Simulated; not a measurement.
**CH5AlO: density, localisation and related maps**

The calculation's input:

```
crystal:
  periodic: [false, false, false]
  atoms:
    - { symbol: Al, position_ang: [0.0, 0.0, 0.0] }
    - { symbol: H, position_ang: [0.0, 0.0, 1.56] }
    - { symbol: O, position_ang: [1.5415, 0.0, -0.89] }
    - { symbol: H, position_ang: [1.8414, -0.9519, -1.0449] }
    - { symbol: C, position_ang: [-1.706, 0.0, -0.985] }
    - { symbol: H, position_ang: [-2.2662, -0.9305, -0.7558] }
    - { symbol: H, position_ang: [-2.3102, 0.8797, -0.6796] }
    - { symbol: H, position_ang: [-1.5043, 0.0508, -2.0753] }
basis:
  gaussian: { orbitals: def2-SVP }
hamiltonian:
  xc: pbe
  dispersion: d4
relax:
  f_tol: 0.02
  max_steps: 40
output:
  orbitals: {}
```

Run with:

```sh
dft run input.yaml --threads 1 --pin off --max-ram 2048MiB --backend cpu --events-out ev --progress --plain --runs-dir out
```

The fields are those of the run's last geometry, not of the input's.

Method: RKS PBE-D4/def2-SVP.

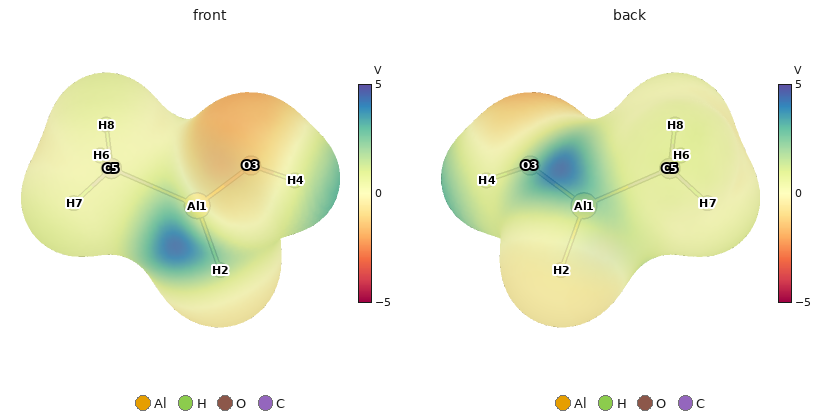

Figure 1. The electrostatic potential painted on the density surface at 0.004 e/bohr³, seen from the front and from behind; red is negative and blue positive.

> Where is the surface potential most negative and most positive?

The most negative region (about −1.8 V) lies over O3, the most positive (about +4.2 V) over Al1. O3 is a likely acceptor of a hydrogen bond.

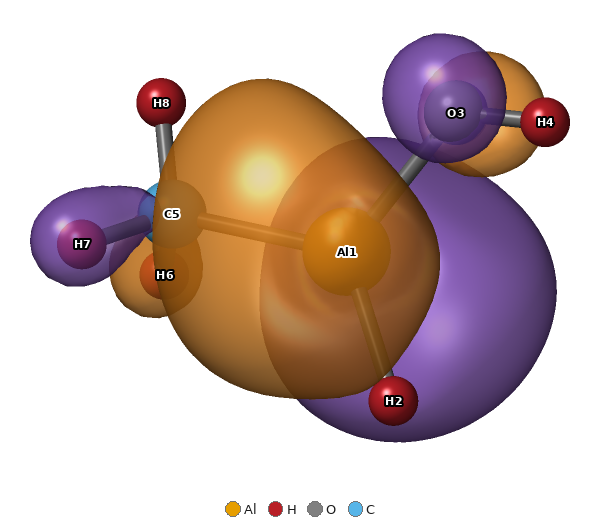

Figure 2. One frontier orbital at ±0.1 Å⁻³ᐟ² (orange and purple are the two phases), seen at a tilt.

> Which orbital is it: HOMO or LUMO?

The LUMO, at −1.11 eV. Its weight (Hirshfeld) is mainly on Al1 (about 70 %), O3 (about 10 %) and C5 (about 5 %).

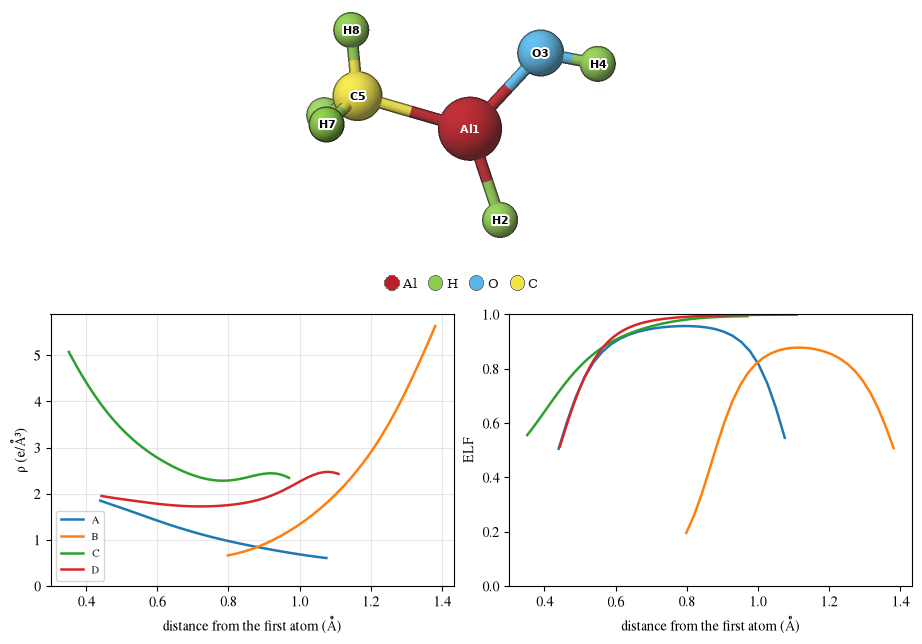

Figure 3. Electron density and ELF along straight lines between neighbouring atoms. The curves leave out the atomic cores. The structure is drawn too.

> Which curve belongs to which contact (Al–O, C–Al, C–H and O–H)? The first atom named is at distance zero.

Curve A: C–Al (1.95 Å): ρ at the midpoint is about 0.72 e/Å³; the ELF peaks at about 0.95 between the atoms: a shared but strongly polarised pair. Curve B: Al–O (1.73 Å): ρ at the midpoint is about 0.8 e/Å³; the ELF peaks at about 0.90 in the valence shell of O, 0.6 Å from its nucleus, and is about 0.45 at the midpoint. Curve C: O–H (0.97 Å): the density is about 3.5 e/Å³ at the midpoint; the ELF climbs to about 1 towards the hydrogen, as it does in any bond to H; a covalent bond by its length. Curve D: C–H (1.11 Å): ρ at the midpoint is about 1.8 e/Å³; the ELF climbs to about 1 towards the hydrogen; a covalent bond by its length.

The PBE-D4/def2-SVP relaxation behind this (8 atoms in its input) took 19 s of wall time on one thread of Arm Neoverse V2, with a peak memory of 0.13 GiB. The host was shared, and the program was a development build.
